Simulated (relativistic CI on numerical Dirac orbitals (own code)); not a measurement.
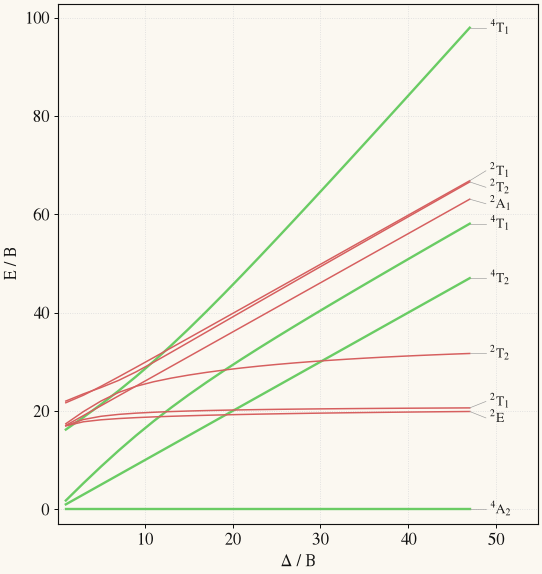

Term energies above the ground term against the cubic field splitting, with B = 1,100 cm⁻¹, C = 4,420 cm⁻¹. Parametric ligand-field model of a d shell (Racah B and C, crystal field, no spin-orbit coupling), computed by exact diagonalisation. Parity subscripts are left off.

### For which dⁿ configuration and site is this Tanabe–Sugano diagram drawn?

d³ in an octahedral field (d⁷ in a tetrahedral field gives the same diagram). The ground term is ⁴A₂ over the whole range. At Δ/B = 33.0 the lowest spin-allowed transitions from ⁴A₂ go to ⁴T₂ at 36,300 cm⁻¹ (275 nm), ⁴T₁ at 47,900 cm⁻¹ (209 nm) and ⁴T₁ at 77,500 cm⁻¹ (129 nm).
